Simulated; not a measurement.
# Calculations on BH2Cl2F

### Relaxation

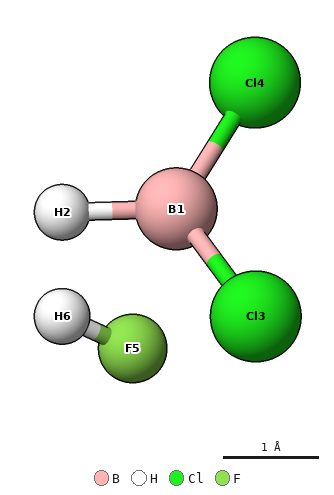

This is the input geometry for a relaxation of BH$_{2}$Cl$_{2}$F. A ball-and-stick model, seen from a free direction.

The run was meant to prepare an end point of a later path (reaction) calculation, from a guessed geometry; whether the relaxed structure still is that end point isn't judged here.

Level of theory: RKS PBE/def2-SVP.

The input:
```yaml
crystal:
  periodic: [false, false, false]
  atoms:
    - { symbol: B, position_ang: [0.004293, 0.230315, -0.056824] }
    - { symbol: H, position_ang: [0.009135, 0.427164, 1.128649] }
    - { symbol: Cl, position_ang: [1.527528, 0.2445, -0.916181] }
    - { symbol: Cl, position_ang: [-1.530203, 0.182405, -0.89449] }
    - { symbol: F, position_ang: [0.055555, -2.096402, 0.910599] }
    - { symbol: H, position_ang: [0.039592, -1.390583, 1.518648] }
basis:
  gaussian: { orbitals: def2-SVP }
hamiltonian:
  xc: pbe
relax:
  f_tol: 0.03
  max_steps: 50
```

Command:
```bash
dft run input.yaml --threads 1 --pin off --max-ram 2048MiB --backend cpu --events-out ev --progress --plain --runs-dir out
```

> What does the optimiser find from here?

The energy falls by 0.14 kcal/mol in 4 accepted moves (5 points after the start). The largest force component goes from 0.37 to 0.02 eV/Å. The line search rejected the trial step at point 1 of the run, counted from 0. H6 moves most after the best rigid fit: 0.042 Å. Largest moves by element: H 0.042 Å, Cl 0.037 Å, F 0.035 Å, B 0.022 Å. Near-neighbour distances that change, for instance: B1–H2 1.202 → 1.215 Å, F5–H6 0.932 → 0.938 Å.

History of the run:

```tsv
step	E − E(0), kcal/mol	largest force component, eV/Å	note
0	0.00	0.3684	
1	0.02	0.1907	rejected
2	-0.09	0.1273	
3	-0.13	0.0908	
4	-0.14	0.0829	
5	-0.14	0.0198
```

Final geometry:

```xyz
6

B     0.0032    0.2424   -0.0752
H     0.0078    0.4051    1.1288
Cl    1.5223    0.2690   -0.9380
Cl   -1.5266    0.2099   -0.9188
F     0.0548   -2.1181    0.9387
H     0.0445   -1.4109    1.5550
```

### Relaxation

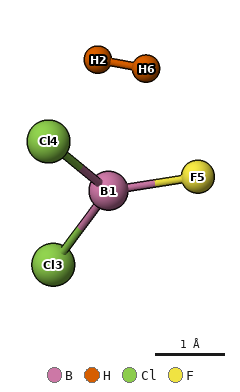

This is the input geometry for a relaxation of BH2Cl2F. The picture is a ball-and-stick view, seen from a free direction.

The run was meant to prepare an end point of a later path (reaction) calculation, from a guessed geometry; whether the relaxed structure still is that end point isn't judged here.

Computed with RKS PBE/def2-SVP.

Input
```yaml
crystal:
  periodic: [false, false, false]
  atoms:
    - { symbol: B, position_ang: [0.012796, -0.573512, -0.435907] }
    - { symbol: H, position_ang: [0.020832, 0.146095, 1.851617] }
    - { symbol: Cl, position_ang: [1.532614, 0.215934, -0.826918] }
    - { symbol: Cl, position_ang: [-1.524653, 0.169221, -0.851051] }
    - { symbol: F, position_ang: [0.027841, -1.784333, 0.098921] }
    - { symbol: H, position_ang: [0.036471, -0.576006, 1.853738] }
basis:
  gaussian: { orbitals: def2-SVP }
hamiltonian:
  xc: pbe
relax:
  f_tol: 0.03
  max_steps: 50
```

Launched with:
```bash
dft run input.yaml --threads 1 --pin off --max-ram 2048MiB --backend cpu --events-out ev --progress --plain --runs-dir out
```

Q: What does the optimiser find from here?

A: The largest move after the best rigid fit is that of H2, 0.54 Å. By element the largest moves are H 0.54 Å, F 0.29 Å, B 0.28 Å, Cl 0.24 Å. Among the contacts that change: H2–H6 0.722 → 0.768 Å. Over 8 accepted moves (11 points after the start) the energy falls by 4.02 kcal/mol. Largest force component: 1.8 eV/Å at the start, 0.015 eV/Å at the end. The line search rejected the trial steps at points 2, 3, 10 of the run, counted from 0.

Final geometry:

```xyz
6

B     0.0166   -0.6226   -0.7160
H     0.0205    0.2520    2.3787
Cl    1.5354    0.1811   -1.0649
Cl   -1.5246    0.1391   -1.0614
F     0.0338   -1.8370   -0.1865
H     0.0241   -0.5152    2.3405
```

The end point in the same view:

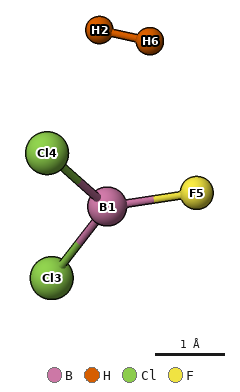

### Path

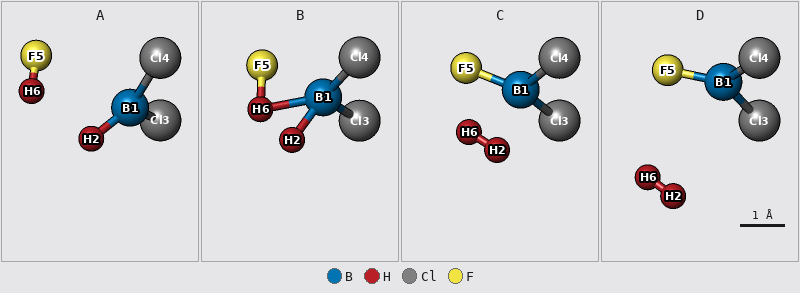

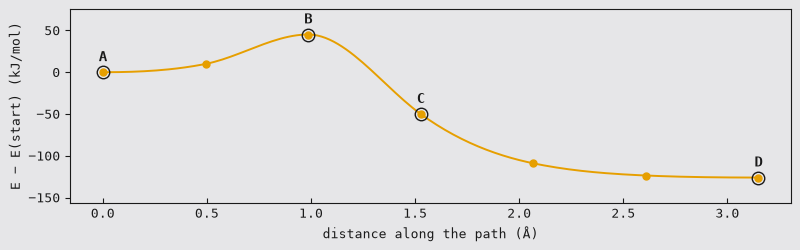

A nudged-elastic-band calculation for BH₂Cl₂F. Images are numbered from 0 (start) to 6 (end). Frames A to D are images 0, 2, 3, 6. A ball-and-stick model, seen from a free direction.

The calculation used an electronic-structure code, RKS PBE/def2-SVP.

Input
```yaml
crystal:
  periodic: [false, false, false]
  atoms:
    - { symbol: B, position_ang: [0.003166, 0.242392, -0.075231] }
    - { symbol: H, position_ang: [0.007756, 0.405088, 1.128814] }
    - { symbol: Cl, position_ang: [1.522266, 0.26906, -0.937973] }
    - { symbol: Cl, position_ang: [-1.526548, 0.20991, -0.91879] }
    - { symbol: F, position_ang: [0.054812, -2.118122, 0.938623] }
    - { symbol: H, position_ang: [0.044447, -1.410929, 1.554958] }
basis:
  gaussian: { orbitals: def2-SVP }
hamiltonian:
  xc: pbe
neb:
  order_check: false
  images: 5
  f_tol: 0.03
  max_iterations: 60
  final_atoms:
    - { symbol: B, position_ang: [0.0142926, -0.61073511, -0.71853573] }
    - { symbol: H, position_ang: [0.02414345, 0.22711787, 2.38627804] }
    - { symbol: Cl, position_ang: [1.52662501, 0.20678211, -1.06339865] }
    - { symbol: Cl, position_ang: [-1.53296267, 0.14500335, -1.04928051] }
    - { symbol: F, position_ang: [0.04127544, -1.83117479, -0.20362793] }
    - { symbol: H, position_ang: [0.03252517, -0.53959444, 2.33896578] }
  initial_path:
    images:
      - { positions_ang: [[0.003166, 0.242392, -0.075231], [0.007756, 0.405088, 1.128814], [1.522266, 0.26906, -0.937973], [-1.526548, 0.20991, -0.91879], [0.054812, -2.118122, 0.938623], [0.044447, -1.410929, 1.554958]] }
      - { positions_ang: [[0.00169115, 0.16385914, -0.04682169], [0.00531716, 0.25964318, 1.26905137], [1.55101418, 0.19058029, -0.9324487], [-1.55539149, 0.14857674, -0.91853913], [0.06008792, -1.92577763, 0.78662453], [0.04318007, -1.23948272, 1.53253461]] }
      - { positions_ang: [[0.00021631, 0.08532628, -0.01841238], [0.00287832, 0.11419837, 1.40928874], [1.57976237, 0.11210058, -0.92692439], [-1.58423498, 0.08724348, -0.91828825], [0.06536385, -1.73343326, 0.63462606], [0.04191313, -1.06803644, 1.51011122]] }
      - { positions_ang: [[-0.00125854, 0.00679342, 0.00999694], [0.00043948, -0.03124645, 1.54952611], [1.60851055, 0.03362086, -0.92140009], [-1.61307847, 0.02591022, -0.91803738], [0.07063977, -1.54108889, 0.48262759], [0.0406462, -0.89659016, 1.48768784]] }
      - { positions_ang: [[0.00392518, -0.19904942, -0.23284729], [0.0083408, 0.05487499, 1.82844342], [1.58121537, 0.09134128, -0.96873294], [-1.5863732, 0.06560793, -0.96178509], [0.06085166, -1.63778419, 0.25387575], [0.03793919, -0.77759159, 1.77144715]] }
      - { positions_ang: [[0.00910889, -0.40489227, -0.47569151], [0.01624212, 0.14099643, 2.10736073], [1.55392019, 0.1490617, -1.0160658], [-1.55966794, 0.10530564, -1.0055328], [0.05106355, -1.73447949, 0.02512391], [0.03523218, -0.65859301, 2.05520647]] }
      - { positions_ang: [[0.0142926, -0.61073511, -0.71853573], [0.02414345, 0.22711787, 2.38627804], [1.52662501, 0.20678211, -1.06339865], [-1.53296267, 0.14500335, -1.04928051], [0.04127544, -1.83117479, -0.20362793], [0.03252517, -0.53959444, 2.33896578]] }
```

Launched with:
```bash
dft run input.yaml --threads 1 --pin off --max-ram 2048MiB --backend cpu --events-out ev --progress --plain --runs-dir out
```

Q: Describe the mechanism and the energy profile.

A: Breaking: B1–H2 (1.21 → 1.33 at the top → 3.22 Å), F5–H6 (0.94 → 1.16 at the top → 2.85 Å). Forming: B1–F5 (2.57 → 1.65 at the top → 1.32 Å), H2–H6 (1.87 → 1.09 at the top → 0.77 Å). The highest point, image 2, lies 45.1 kJ/mol above the start and 171.2 kJ/mol above the end; the end is at −126.1 kJ/mol relative to the start. The band converged in 47 iterations, with a climbing image at the top. At the top, the vibrational analysis gives one imaginary mode (944i cm⁻¹), as a transition state must have.

The run took 4.9 min on 1 thread of Intel(R) Xeon(R) Platinum 8488C (Sapphire Rapids) (shared host), peak memory 0.15 GiB.
